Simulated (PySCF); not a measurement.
# Run report: C3H8O2, NMR shielding calculation

System: C3H8O2, SMILES COCCO.
Method: GIAO PBE0/pcSseg-1 NMR shielding, non-relativistic, IEF-PCM cyclohexane (PySCF 2.14.0).

The geometry comes from this level: PBE0-D3(BJ)/def2-SVP. Figures and captions count atoms from 1; the log counts them from 0 in places.

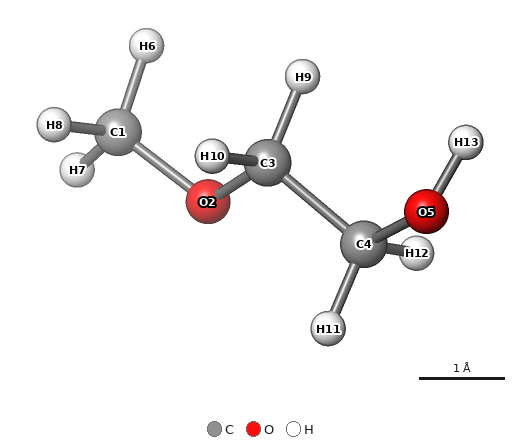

*The structure (ball-and-stick view, seen at a tilt; atoms are numbered from 1 in the order of the input).*

Bond lengths as drawn: C–C 1.52 Å, C–H 1.10 to 1.11 Å, C–O 1.39 to 1.40 Å and H–O 0.96 Å.

Input
```
{"job": {"xc": "PBE0", "basis": "pcSseg-1", "solvent": "cyclohexane", "kind": "nmr", "pop": false}, "charge": 0, "multiplicity": 1}
C     -2.122603    -0.210609     0.150060
O     -0.924346    -0.081927     0.845578
C      0.206490    -0.243350     0.048865
C      1.442027    -0.096277     0.916859
O      2.622843    -0.224333     0.175745
H     -2.227540    -1.212034    -0.313675
H     -2.946965    -0.069556     0.863270
H     -2.220223     0.545303    -0.654258
H      0.210060    -1.245298    -0.437749
H      0.242299     0.505581    -0.769641
H      1.443855     0.908950     1.365296
H      1.378220    -0.818572     1.754021
H      2.687724    -1.134701    -0.130920
```

The first line tells a small driver script what to run in PySCF; the rest is the geometry in Å.

Machine: 1 CPU thread, shared host.

Run as:
```bash
OMP_NUM_THREADS=1 python <driver script> task.json out
```

Log
```
coarse grid: 10392 points
cycle   1  E = -269.0766557631  dE =  5.221e-01  |g| = 7.235e-01  |ddm| = 2.906e+00
cycle   2  E = -268.9991767739  dE =  7.748e-02  |g| = 9.926e-01  |ddm| = 1.206e+00
cycle   3  E = -269.1689002519  dE = -1.697e-01  |g| = 6.244e-02  |ddm| = 7.410e-01
cycle   4  E = -269.1695024374  dE = -6.022e-04  |g| = 2.635e-02  |ddm| = 4.767e-02
cycle   5  E = -269.1696379802  dE = -1.355e-04  |g| = 6.885e-03  |ddm| = 2.043e-02
cycle   6  E = -269.1696447611  dE = -6.781e-06  |g| = 2.534e-03  |ddm| = 5.635e-03
final grid: 99016 points
cycle   7  E = -269.2204037191  dE = -1.921e-05  |g| = 1.167e-02  |ddm| = 1.779e-02
cycle   8  E = -269.2203799145  dE =  2.380e-05  |g| = 1.668e-02  |ddm| = 1.533e-02
cycle   9  E = -269.2204270648  dE = -4.715e-05  |g| = 7.968e-04  |ddm| = 9.535e-03
cycle  10  E = -269.2204272083  dE = -1.435e-07  |g| = 1.243e-04  |ddm| = 7.531e-04
cycle  11  E = -269.2204272109  dE = -2.621e-09  |g| = 6.859e-05  |ddm| = 1.223e-04
cycle  12  E = -269.2204272117  dE = -7.564e-10  |g| = 1.108e-05  |ddm| = 4.566e-05
```

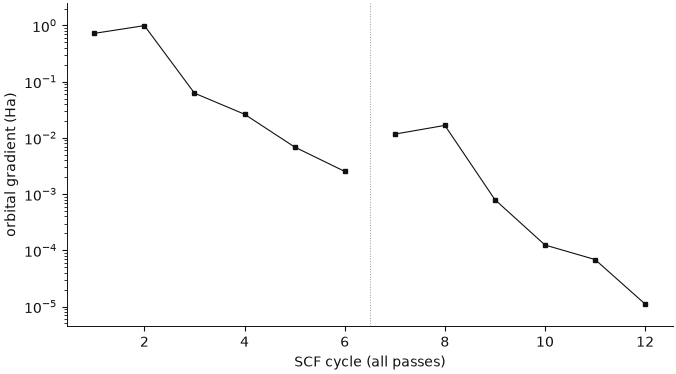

*Convergence of the self-consistent field: orbital gradient against the SCF cycle. The dotted line marks the change from a coarse to the final integration grid.*

The first 6 cycles use a coarse grid, the final grid takes over at cycle 7, and the field converges after 12 cycles in all.

```
converged SCF energy = -269.2204272117

GIAO shielding tensors (ppm)
atom      isotropic    diamagn.    paramagn.     s11        s22        s33       span
  0 C      124.974     243.849    -118.875     94.433     97.567    182.921     88.488
  1 O      322.305     396.427     -74.123    303.204    311.667    352.043     48.840
  2 C      107.902     247.758    -139.856     75.582     87.760    160.365     84.784
  3 C      120.314     244.218    -123.905     90.027    108.793    162.122     72.095
  4 O      316.084     387.216     -71.132    288.791    297.130    362.331     73.540
  5 H       28.111      28.871      -0.760     24.548     25.803     33.981      9.433
  6 H       27.533      27.777      -0.243     23.715     25.084     33.799     10.084
  7 H       28.043      29.126      -1.084     24.473     25.705     33.950      9.477
  8 H       28.329      32.028      -3.699     25.694     27.740     31.554      5.860
  9 H       27.982      31.679      -3.697     25.413     27.485     31.049      5.636
 10 H       27.650      28.940      -1.290     23.683     28.243     31.022      7.339
 11 H       27.612      29.418      -1.806     23.332     28.178     31.326      7.994
 12 H       31.218      31.056       0.162     22.116     28.272     43.265     21.149
```

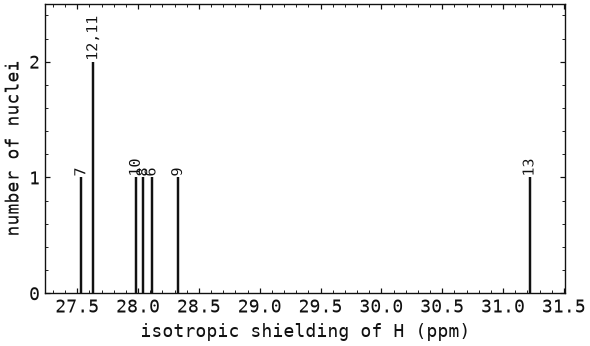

*Isotropic shieldings of the hydrogen nuclei in this fixed geometry, labelled by atom number; shielding grows to the right, so chemical shift grows to the left.*

The least shielded is H7 (27.5 ppm), the most shielded H13 (31.2 ppm).

Key numbers

| quantity | value |
| --- | --- |
| outcome | converged |
| total energy | −269.220427 hartree |
| HOMO | −7.48 eV |
| LUMO | 1.45 eV |
| dipole moment | 2.32 D |
| isotropic shielding, C | 107.9 to 125.0 ppm |
| isotropic shielding, O | 316.1 to 322.3 ppm |
| isotropic shielding, H | 27.5 to 31.2 ppm |
| wall time | 9 s |
| peak memory | 0.66 GiB |

Hardware used: one thread of Arm Neoverse V1. The machine was shared with other jobs.
